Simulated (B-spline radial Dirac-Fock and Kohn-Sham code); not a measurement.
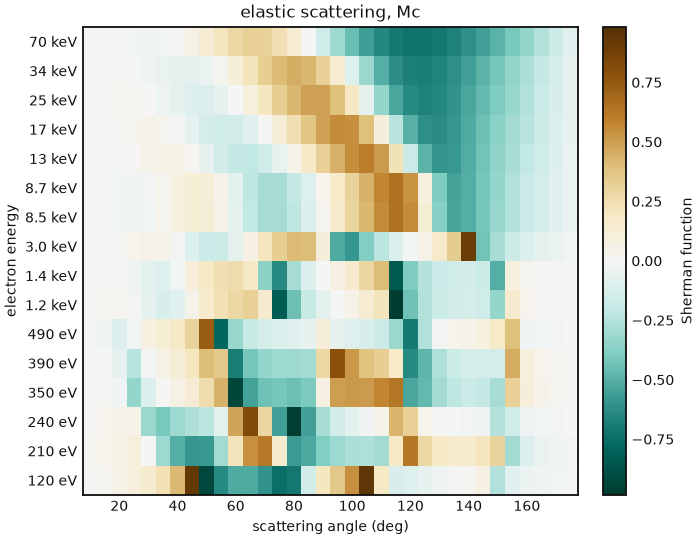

A map of the Sherman function for elastic electron scattering over angle and energy (one row an energy, not to scale). System: the moscovium atom. Level of theory: Dirac partial waves in the static Dirac–Fock field with Furness–McCarthy exchange, no polarisation or absorption; calculated with a B-spline radial code.

Where on the map is the spin polarisation largest?

The largest polarisation on this grid is S = −0.98 at 1.24 keV and 115°. At the highest energy, 69.6 keV, the extreme is −0.73 near 125°. The model is rough under about 200 eV.
